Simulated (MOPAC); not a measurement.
## GaNH2BrCl: frequency calculation

GaNH2BrCl, SMILES [NH2][Ga]([Cl])[Br], computed with PM3, closed shell (MOPAC 23.2.5).

The geometry was optimised with PM3.

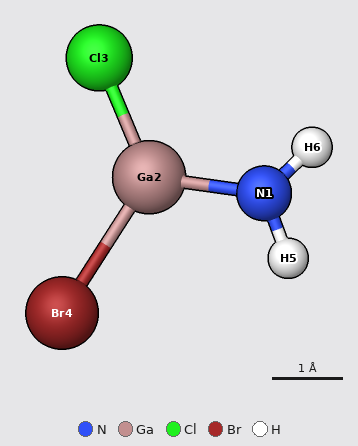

Fig. 1: The structure as given in the input (ball-and-stick view, seen at a tilt; atoms are numbered from 1 in the order of the input). Sticks mark near contacts.

Input (mol.mop)
```
THERMO(200,600,200) FORCE SINGLET PM3 AUX(PRECISION=6) THREADS=1
BrClGaH2N charge 0
[NH2][Ga]([Cl])[Br]
N -0.068482 1 0.976970 1 -0.176582 1
Ga 0.200480 1 -0.753034 1 0.105624 1
Cl 1.916927 1 -1.453949 1 0.451820 1
Br -1.649484 1 -2.013051 1 -0.530198 1
H -1.022791 1 1.268000 1 -0.144895 1
H 0.521785 1 1.619358 1 0.303176 1
```

Hardware: 1 thread of Arm Neoverse V1, 24 GiB of memory available, shared host.

Launched with:
```bash
mopac mol.mop
```

What the program printed
```
MOPAC v23.2.5
PM3 CALCULATION RESULTS

 *  PM3        - The PM3 Hamiltonian to be used
 *  SINGLET    - SPIN STATE DEFINED AS A SINGLET
 *  FORCE      - FORCE CALCULATION SPECIFIED
 *  THREADS=1  - MULTI-THREADING NOT USED
 *  AUX        - OUTPUT AUXILIARY INFORMATION
 *  THERMO     - THERMODYNAMIC QUANTITIES TO BE CALCULATED
THERMO(200,600,200) FORCE SINGLET PM3 AUX(PRECISION=6) THREADS=1
 BrClGaH2N charge 0
 [NH2][Ga]([Cl])[Br]
   ATOM   CHEMICAL          X               Y               Z
  NUMBER   SYMBOL      (ANGSTROMS)     (ANGSTROMS)     (ANGSTROMS)

     1       N         -0.06848200  *   0.97697000  *  -0.17658200  *
     2      Ga          0.20048000  *  -0.75303400  *   0.10562400  *
     3      Cl          1.91692700  *  -1.45394900  *   0.45182000  *
     4      Br         -1.64948400  *  -2.01305100  *  -0.53019800  *
     5       H         -1.02279100  *   1.26800000  *  -0.14489500  *
     6       H          0.52178500  *   1.61935800  *   0.30317600  *

          CARTESIAN COORDINATES

    NO.       ATOM           X           Y           Z

     1         N         -0.0685      0.9770     -0.1766
     2        Ga          0.2005     -0.7530      0.1056
     3        Cl          1.9169     -1.4539      0.4518
     4        Br         -1.6495     -2.0131     -0.5302
     5         H         -1.0228      1.2680     -0.1449
     6         H          0.5218      1.6194      0.3032

           Empirical Formula: H2 N Ga Cl Br  =     6 atoms

      MOLECULAR POINT GROUP   :   C1

 SINGLET STATE CALCULATION

      RHF CALCULATION, NO. OF DOUBLY OCCUPIED LEVELS = 12

          HEAT OF FORMATION =     -52.453143 KCALS/MOLE

          CARTESIAN COORDINATE DERIVATIVES

   NUMBER  ATOM         X            Y            Z

     1       N     -0.010578    -0.006560    -0.008885
     2      Ga      0.014932    -0.006407    -0.028566
     3      Cl      0.002780    -0.007395     0.009257
     4      Br     -0.002587     0.005773     0.011596
     5       H      0.018077    -0.017106    -0.003953
     6       H     -0.022625     0.031695     0.020550

 DIPOLE           X         Y         Z       TOTAL
 POINT-CHG.    -4.124     2.947     1.618     5.321
 HYBRID        -0.283    -0.225     0.575     0.679
 SUM           -4.407     2.722     2.193     5.625

          GRADIENT NORM =   0.06489

          MOLECULAR WEIGHT =  201.11

          ROTATIONAL CONSTANTS IN CM(-1)

          A =    0.14755063   B =    0.04178149   C =    0.03266747

           PRINCIPAL MOMENTS OF INERTIA IN UNITS OF 10**(-40)*GRAM-CM**2

          A =      189.7162   B =      669.9797   C =      856.8999

          ORIENTATION OF MOLECULE IN FORCE CALCULATION

    NO.       ATOM         X         Y         Z

     1          N      -2.1405    0.5530    0.2093
     2         Ga      -0.3671    0.5530    0.2093
     3         Cl       0.6321    2.1526    0.2093
     4         Br       0.4803   -1.5469   -0.3262
     5          H      -2.5641   -0.3271    0.4155
     6          H      -2.6013    1.2965    0.6848

    FIRST DERIVATIVES WILL BE USED IN THE CALCULATION OF SECOND DERIVATIVES

          ESTIMATED TIME TO COMPLETE CALCULATION =        0.00 SECONDS

    FOR POINT-GROUP C1   THERE ARE   1 UNIQUE SYMMETRY FUNCTIONS.

 STEP:   1 TIME =     0.01 SECS, INTEGRAL =      0.01 TIME LEFT: 172799.99
 STEP:   2 TIME =     0.00 SECS, INTEGRAL =      0.01 TIME LEFT: 172799.99
 STEP:   3 TIME =     0.01 SECS, INTEGRAL =      0.02 TIME LEFT: 172799.98
 STEP:   4 TIME =     0.00 SECS, INTEGRAL =      0.02 TIME LEFT: 172799.98
 STEP:   5 TIME =     0.00 SECS, INTEGRAL =      0.02 TIME LEFT: 172799.98
 STEP:   6 TIME =     0.01 SECS, INTEGRAL =      0.02 TIME LEFT: 172799.98
 STEP:   7 TIME =     0.00 SECS, INTEGRAL =      0.02 TIME LEFT: 172799.98
 STEP:   8 TIME =     0.00 SECS, INTEGRAL =      0.02 TIME LEFT: 172799.98
 STEP:   9 TIME =     0.01 SECS, INTEGRAL =      0.03 TIME LEFT: 172799.97
 STEP:  10 TIME =     0.00 SECS, INTEGRAL =      0.03 TIME LEFT: 172799.97
 STEP:  11 TIME =     0.01 SECS, INTEGRAL =      0.04 TIME LEFT: 172799.96
 STEP:  12 TIME =     0.00 SECS, INTEGRAL =      0.04 TIME LEFT: 172799.96
 STEP:  13 TIME =     0.00 SECS, INTEGRAL =      0.04 TIME LEFT: 172799.96
 STEP:  14 TIME =     0.01 SECS, INTEGRAL =      0.05 TIME LEFT: 172799.95
 STEP:  15 TIME =     0.00 SECS, INTEGRAL =      0.05 TIME LEFT: 172799.95
 STEP:  16 TIME =     0.00 SECS, INTEGRAL =      0.05 TIME LEFT: 172799.95
 STEP:  17 TIME =     0.01 SECS, INTEGRAL =      0.05 TIME LEFT: 172799.95
 STEP:  18 TIME =     0.00 SECS, INTEGRAL =      0.05 TIME LEFT: 172799.95

(To convert to Hartree/Bohr^2, multiply by (10^(-21) x N x a0^2)/(4.184 x 627.51) =  0.0642)

           FORCE MATRIX IN MILLIDYNES/ANGSTROM

                  N  1      Ga  2      Cl  3      Br  4       H  5       H  6
 ------------------------------------------------------------------------------
     N    1  13.549877
    Ga    2   6.054998   8.025854
    Cl    3   0.122540   2.069871   2.157602
    Br    4   0.099946   1.232163   0.060712   1.342044
     H    5   6.137908   0.395009   0.033126   0.027474   6.744785
     H    6   6.244915   0.367332   0.046935   0.044383   0.861567   6.850551

          HEAT OF FORMATION =     -52.453143 KCALS/MOLE

          ZERO POINT ENERGY      17.171 KCAL/MOL

           NORMAL COORDINATE ANALYSIS (Total motion = 1 Angstrom)

   Root No.       1         2         3         4         5         6         7         8

                 1 A       2 A       3 A       4 A       5 A       6 A       7 A       8 A

                  70.3      81.4     100.2     229.1     251.5     391.1     619.3     772.5

   x  N    1    0.1011    0.0184    0.0104    0.0617   -0.0083   -0.0957   -0.0302    0.0034
   y  N    1   -0.1227   -0.0108    0.1978   -0.0324   -0.0420   -0.0304    0.0130   -0.0600
   z  N    1   -0.0263   -0.1842    0.0102   -0.0102   -0.0128   -0.0113   -0.0735   -0.0101
   x Ga    2    0.1019    0.0194    0.0124    0.0572   -0.0074   -0.0690    0.0007    0.0000
   y Ga    2    0.0220   -0.0133   -0.0314   -0.0819    0.0150   -0.1805    0.0001    0.0092
   z Ga    2   -0.0242    0.1247    0.0054   -0.0244    0.0091   -0.0091    0.0039    0.0012
   x Cl    3   -0.0998   -0.0125   -0.0718   -0.0416    0.0095    0.2000   -0.0033   -0.0003
   y Cl    3    0.1485    0.0111    0.0281   -0.0597    0.0097    0.3100   -0.0051   -0.0023
   z Cl    3    0.0516   -0.0939    0.0022    0.0013    0.0026    0.0019   -0.0002   -0.0003
   x Br    4   -0.0652   -0.0135    0.0192   -0.0433    0.0040   -0.0107   -0.0004   -0.0005
   y Br    4   -0.0590    0.0097   -0.0271    0.1007   -0.0134    0.0249    0.0014   -0.0000
   z Br    4    0.0035   -0.0282   -0.0079    0.0227   -0.0074    0.0071    0.0003    0.0002
   x  H    5    0.1919   -0.0140   -0.1322   -0.0037   -0.0050   -0.1646    0.2621   -0.4285
   y  H    5   -0.1752   -0.0314    0.2822    0.0682    0.0654    0.0202   -0.0356    0.1464
   z  H    5   -0.0627   -0.3383    0.0722    0.2796    0.4490    0.0591    0.3673   -0.0698
   x  H    6    0.0311   -0.0721    0.1332    0.0842   -0.0127    0.0832    0.2564    0.4323
   y  H    6   -0.1877   -0.0578    0.3063    0.1670    0.2055    0.0112   -0.0785    0.1362
   z  H    6    0.0068   -0.1991   -0.0391   -0.3006   -0.4034    0.1026    0.3680    0.1198

   Root No.       9        10        11        12

                 9 A      10 A      11 A      12 A

                 930.7    1612.9    3417.5    3534.8

   x  N    1    0.2847   -0.0589   -0.0019    0.0277
   y  N    1    0.0031   -0.0055   -0.0546   -0.0025
   z  N    1    0.0002    0.0274   -0.0065   -0.0214
   x Ga    2   -0.0676    0.0024   -0.0000    0.0001
   y Ga    2   -0.0026   -0.0001   -0.0001   -0.0000
   z Ga    2    0.0018    0.0004   -0.0000   -0.0000
   x Cl    3    0.0020   -0.0001    0.0000    0.0000
   y Cl    3    0.0045   -0.0004   -0.0000    0.0000
   z Cl    3   -0.0002   -0.0001   -0.0000   -0.0000
   x Br    4    0.0002    0.0000   -0.0000    0.0000
   y Br    4   -0.0005    0.0001    0.0000   -0.0000
   z Br    4   -0.0002   -0.0000    0.0000   -0.0000
   x  H    5    0.3257    0.3331    0.2314   -0.1595
   y  H    5   -0.0262   -0.2152    0.4656   -0.3902
   z  H    5   -0.0522   -0.2454   -0.1056    0.0630
   x  H    6    0.3041    0.3188   -0.2024   -0.2303
   y  H    6    0.0423    0.2985    0.3026    0.4250
   z  H    6   -0.0509   -0.1610    0.1977    0.2375

           MASS-WEIGHTED COORDINATE ANALYSIS (NORMAL COORDINATES)

   Root No.       1         2         3         4         5         6         7         8

                 1 A       2 A       3 A       4 A       5 A       6 A       7 A       8 A

                  70.3      81.4     100.2     229.1     251.5     391.1     619.3     772.5

   x  N    1    0.2144    0.0467    0.0364    0.1555   -0.0441   -0.1291   -0.1583    0.0181
   y  N    1   -0.2600   -0.0273    0.6891   -0.0816   -0.2235   -0.0411    0.0683   -0.3203
   z  N    1   -0.0558   -0.4671    0.0356   -0.0256   -0.0683   -0.0153   -0.3856   -0.0540
   x Ga    2    0.4818    0.1099    0.0966    0.3217   -0.0883   -0.2077    0.0084    0.0006
   y Ga    2    0.1039   -0.0753   -0.2444   -0.4605    0.1782   -0.5435    0.0008    0.1090
   z Ga    2   -0.1142    0.7058    0.0422   -0.1369    0.1078   -0.0275    0.0459    0.0142
   x Cl    3   -0.3366   -0.0506   -0.3979   -0.1666    0.0802    0.4295   -0.0274   -0.0027
   y Cl    3    0.5007    0.0450    0.1557   -0.2394    0.0820    0.6656   -0.0426   -0.0192
   z Cl    3    0.1739   -0.3787    0.0124    0.0051    0.0219    0.0041   -0.0014   -0.0024
   x Br    4   -0.3299   -0.0820    0.1595   -0.2608    0.0503   -0.0346   -0.0052   -0.0069
   y Br    4   -0.2985    0.0586   -0.2257    0.6060   -0.1710    0.0803    0.0171   -0.0005
   z Br    4    0.0178   -0.1705   -0.0661    0.1368   -0.0941    0.0228    0.0033    0.0029
   x  H    5    0.1091   -0.0095   -0.1235   -0.0025   -0.0071   -0.0596    0.3689   -0.6138
   y  H    5   -0.0996   -0.0214    0.2637    0.0461    0.0934    0.0073   -0.0501    0.2096
   z  H    5   -0.0356   -0.2302    0.0675    0.1890    0.6411    0.0214    0.5170   -0.0999
   x  H    6    0.0177   -0.0491    0.1245    0.0569   -0.0182    0.0301    0.3609    0.6192
   y  H    6   -0.1067   -0.0393    0.2863    0.1129    0.2934    0.0040   -0.1104    0.1951
   z  H    6    0.0039   -0.1354   -0.0365   -0.2031   -0.5760    0.0372    0.5179    0.1717

   Root No.       9        10        11        12

                 9 A      10 A      11 A      12 A

                 930.7    1612.9    3417.5    3534.8

   x  N    1    0.8261   -0.3126   -0.0103    0.1477
   y  N    1    0.0089   -0.0290   -0.2894   -0.0132
   z  N    1    0.0006    0.1453   -0.0347   -0.1141
   x Ga    2   -0.4376    0.0290   -0.0003    0.0007
   y Ga    2   -0.0170   -0.0008   -0.0014   -0.0002
   z Ga    2    0.0116    0.0051   -0.0002   -0.0004
   x Cl    3    0.0094   -0.0008    0.0000    0.0001
   y Cl    3    0.0209   -0.0034   -0.0002    0.0002
   z Cl    3   -0.0009   -0.0009   -0.0000   -0.0001
   x Br    4    0.0016    0.0002   -0.0001    0.0000
   y Br    4   -0.0032    0.0018    0.0000   -0.0000
   z Br    4   -0.0015   -0.0001    0.0000   -0.0001
   x  H    5    0.2535    0.4741    0.3289   -0.2281
   y  H    5   -0.0204   -0.3063    0.6616   -0.5581
   z  H    5   -0.0407   -0.3493   -0.1501    0.0901
   x  H    6    0.2367    0.4537   -0.2877   -0.3293
   y  H    6    0.0329    0.4248    0.4300    0.6079
   z  H    6   -0.0396   -0.2291    0.2809    0.3397

          DESCRIPTION OF VIBRATIONS

 VIBRATION          1    1A          ATOM PAIR     ENERGY CONTRIBUTION    RADIAL
 FREQUENCY            70.34         N 1 -- H 5         +32.0% (509.5%)     23.0%
 TRANSITION DIPOLE   0.8512         N 1 -- Ga2         +27.3% (470.2%)     34.5%
 TRAVEL (Ang.)       0.2673         N 1 -- H 6         +19.3% (395.6%)     83.3%
 REDUCED MASS       13.4125         Ga2 -- Br4         +11.3% (302.6%)      0.2%
 EFFECTIVE MASS    395.0050         Ga2 -- Cl3         +10.1% (286.2%)      1.0%
 FORCE CONSTANT      0.0391

 VIBRATION          2    2A          ATOM PAIR     ENERGY CONTRIBUTION    RADIAL
 FREQUENCY            81.44         N 1 -- Ga2         +46.3% (363.1%)      0.3%
 TRANSITION DIPOLE   0.6964         N 1 -- H 5         +32.9% (306.0%)      7.7%
 TRAVEL (Ang.)       0.2027         N 1 -- H 6         +16.0% (213.8%)     31.5%
 REDUCED MASS       20.1471         Ga2 -- Cl3          +2.6% ( 86.6%)      0.0%
 EFFECTIVE MASS    148.5832
 FORCE CONSTANT      0.0787

 VIBRATION          3    3A          ATOM PAIR     ENERGY CONTRIBUTION    RADIAL
 FREQUENCY           100.21         N 1 -- Ga2         +39.8% (717.3%)      0.4%
 TRANSITION DIPOLE   0.1136         N 1 -- H 6         +32.3% (646.8%)     80.7%
 TRAVEL (Ang.)       0.3575         N 1 -- H 5         +27.3% (594.3%)     97.3%
 REDUCED MASS        5.2659         Ga2 -- Cl3          +0.4% ( 68.8%)      1.5%
 EFFECTIVE MASS    416.3717
 FORCE CONSTANT      0.0312

 VIBRATION          4    4A          ATOM PAIR     ENERGY CONTRIBUTION    RADIAL
 FREQUENCY           229.14         N 1 -- H 5         +29.7% (117.3%)      0.0%
 TRANSITION DIPOLE   0.8313         Ga2 -- Br4         +26.4% (110.6%)     98.7%
 TRAVEL (Ang.)       0.1095         N 1 -- H 6         +17.7% ( 90.6%)     14.2%
 REDUCED MASS       24.5391         N 1 -- Ga2         +13.7% ( 79.6%)     15.1%
 EFFECTIVE MASS     75.1133         Ga2 -- Cl3         +12.5% ( 76.0%)      1.6%
 FORCE CONSTANT      0.7591

 VIBRATION          5    5A          ATOM PAIR     ENERGY CONTRIBUTION    RADIAL
 FREQUENCY           251.49         N 1 -- H 6         +44.5% (197.2%)      3.3%
 TRANSITION DIPOLE   0.4393         N 1 -- H 5         +42.5% (192.7%)      3.7%
 TRAVEL (Ang.)       0.6104         N 1 -- Ga2         +11.1% ( 98.5%)      1.0%
 REDUCED MASS        0.7197         Ga2 -- Br4          +1.3% ( 33.2%)     93.3%
 EFFECTIVE MASS     15.2766
 FORCE CONSTANT      0.0268

 VIBRATION          6    6A          ATOM PAIR     ENERGY CONTRIBUTION    RADIAL
 FREQUENCY           391.06         Ga2 -- Cl3         +60.9% (102.0%)     99.4%
 TRANSITION DIPOLE   2.1364         Ga2 -- Br4         +12.7% ( 46.7%)     62.1%
 TRAVEL (Ang.)       0.0885         N 1 -- Ga2         +12.3% ( 45.8%)      2.4%
 REDUCED MASS       22.0014         N 1 -- H 6          +8.3% ( 37.6%)      0.7%
 EFFECTIVE MASS     48.1901
 FORCE CONSTANT      1.9824

 VIBRATION          7    7A          ATOM PAIR     ENERGY CONTRIBUTION    RADIAL
 FREQUENCY           619.25         N 1 -- H 6         +46.3% ( 71.6%)      0.3%
 TRANSITION DIPOLE   1.0863         N 1 -- H 5         +45.7% ( 71.2%)      0.4%
 TRAVEL (Ang.)       0.3731         N 1 -- Ga2          +7.9% ( 29.6%)     12.7%
 REDUCED MASS        0.7823
 EFFECTIVE MASS      2.7823
 FORCE CONSTANT      0.1768

 VIBRATION          8    8A          ATOM PAIR     ENERGY CONTRIBUTION    RADIAL
 FREQUENCY           772.48         N 1 -- H 6         +45.2% ( 94.7%)      6.8%
 TRANSITION DIPOLE   0.2434         N 1 -- H 5         +44.9% ( 94.3%)      6.4%
 TRAVEL (Ang.)       0.3952         N 1 -- Ga2          +9.8% ( 44.1%)      0.2%
 REDUCED MASS        0.5590
 EFFECTIVE MASS      3.3289
 FORCE CONSTANT      0.1965

 VIBRATION          9    9A          ATOM PAIR     ENERGY CONTRIBUTION    RADIAL
 FREQUENCY           930.70         N 1 -- Ga2         +43.5% (109.9%)    100.0%
 TRANSITION DIPOLE   0.6576         N 1 -- H 5         +27.1% ( 86.8%)     20.5%
 TRAVEL (Ang.)       0.0892         N 1 -- H 6         +26.5% ( 85.8%)     21.1%
 REDUCED MASS        9.1011         Ga2 -- Cl3          +1.5% ( 20.4%)     35.9%
 EFFECTIVE MASS     22.0425
 FORCE CONSTANT      4.6448

 VIBRATION         10   10A          ATOM PAIR     ENERGY CONTRIBUTION    RADIAL
 FREQUENCY          1612.94         N 1 -- H 5         +46.3% ( 59.2%)      3.9%
 TRANSITION DIPOLE   0.8750         N 1 -- H 6         +46.0% ( 59.0%)      4.1%
 TRAVEL (Ang.)       0.2661         N 1 -- Ga2          +7.7% ( 24.1%)     85.1%
 REDUCED MASS        0.5905
 EFFECTIVE MASS      2.1462
 FORCE CONSTANT      0.9051

 VIBRATION         11   11A          ATOM PAIR     ENERGY CONTRIBUTION    RADIAL
 FREQUENCY          3417.46         N 1 -- H 5         +60.6% ( 80.3%)     98.0%
 TRANSITION DIPOLE   0.3376         N 1 -- H 6         +38.6% ( 64.1%)     96.0%
 TRAVEL (Ang.)       0.1898         N 1 -- Ga2          +0.7% (  8.8%)      0.1%
 REDUCED MASS        0.5480
 EFFECTIVE MASS      1.5341
 FORCE CONSTANT      3.7707

 VIBRATION         12   12A          ATOM PAIR     ENERGY CONTRIBUTION    RADIAL
 FREQUENCY          3534.79         N 1 -- H 6         +62.2% ( 76.9%)     99.2%
 TRANSITION DIPOLE   0.2968         N 1 -- H 5         +37.5% ( 59.7%)     96.9%
 TRAVEL (Ang.)       0.1932         N 1 -- Ga2          +0.3% (  5.6%)     62.3%
 REDUCED MASS        0.5112
 EFFECTIVE MASS      1.2238
 FORCE CONSTANT      3.7634

      SYMMETRY NUMBER FOR POINT-GROUP C1  =  1

          SYSTEM IS A GROUND STATE

 [NH2][Ga]([Cl])[Br]
 BrClGaH2N charge 0

          MOLECULE IS NOT LINEAR

          THERE ARE 12 GENUINE VIBRATIONS IN THIS SYSTEM
          THIS THERMODYNAMICS CALCULATION IS LIMITED TO
          MOLECULES WHICH HAVE NO INTERNAL ROTATIONS

                    CALCULATED THERMODYNAMIC PROPERTIES
                                          *
   TEMP. (K)   PARTITION FUNCTION   H.O.F.    ENTHALPY  HEAT CAPACITY ENTROPY
                                   KCAL/MOL   CAL/MOLE    CAL/K/MOL  CAL/K/MOL

 298.00  VIB.     0.7613D+02                  2448.1472    13.1202    16.8247
         ROT.     0.3723D+06                   888.2803     2.9808    28.4716
         INT.     0.2834D+08                  3336.4275    16.1010    45.2962
         TRA.     0.2757D+28                  1480.4672     4.9680    41.7985
         TOT.                      -52.453    4816.8947    21.0690    87.0947

 200.00  VIB.     0.1771D+02                  1269.8707    10.7848    12.0610
         ROT.     0.2047D+06                   596.1613     2.9808    27.2829
         INT.     0.3626D+07                  1866.0320    13.7657    39.3439
         TRA.     0.1516D+28                   993.6021     4.9680    39.8173
         TOT.                      -54.410    2859.6341    18.7337    79.1613

 400.00  VIB.     0.2866D+03                  3877.6134    14.8066    20.9379
         ROT.     0.5790D+06                  1192.3226     2.9808    29.3490
         INT.     0.1659D+09                  5069.9360    17.7874    50.2869
         TRA.     0.4288D+28                  1987.2043     4.9680    43.2609
         TOT.                      -50.213    7057.1402    22.7554    93.5479

 600.00  VIB.     0.2562D+04                  7064.4423    16.8667    27.3705
         ROT.     0.1064D+07                  1788.4838     2.9808    30.5576
         INT.     0.2725D+10                  8852.9261    19.8475    57.9282
         TRA.     0.7878D+28                  2980.8064     4.9680    45.2753
         TOT.                      -45.436   11833.7325    24.8155   103.2035

   *: NOTE: HEATS OF FORMATION ARE RELATIVE TO THE
            ELEMENTS IN THEIR STANDARD STATE AT 298K
              (=  Standard Enthalpy of Formation).

            Hvib:  Zero-point energy is not included.
                   frequencies of less than zero cm-1 are not included.
            Hrot = (3/2)RT
            Htra = (3/2)RT + pV = (5/2)RT

            Heat capacity is Cp, not Cv

           FORCE CONSTANT IN CARTESIAN COORDINATES (Millidynes/A)

    ATOM   CHEMICAL       X               Y               Z
   NUMBER   SYMBOL  FORCE CONSTANT  FORCE CONSTANT  FORCE CONSTANT

      1       N        9.352443        8.699159        2.413282
      2      Ga        7.475720        2.727671        0.260021
      3      Cl        0.680491        1.546172        0.023068
      4      Br        0.225648        1.093284        0.088841
      5       H        1.681554        5.509242        0.486892
      6       H        1.891324        4.323711        1.570722

 *                    *
 * JOB ENDED NORMALLY *
 *                    *

 TOTAL JOB TIME:             0.06 SECONDS

 == MOPAC DONE ==
```

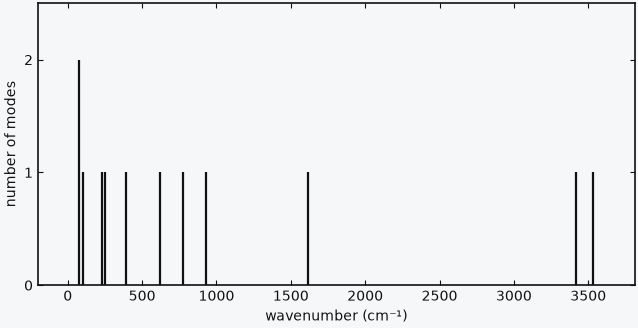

Fig. 2: Harmonic vibrational wavenumbers from the force constants; neighbouring modes closer than 16 cm⁻¹ are counted in one stick. 12 modes from 70 to 3535 cm⁻¹, none imaginary.

Results in brief

```tsv
quantity	value
outcome	converged
heat of formation	−52.45 kcal/mol
basis functions	18
zero-point energy	0.027364 hartree
wavenumbers, lowest and highest	70 and 3535 cm⁻¹
peak memory	0.072 GiB
```

Notes

MOPAC's energies along a path are heats of formation.
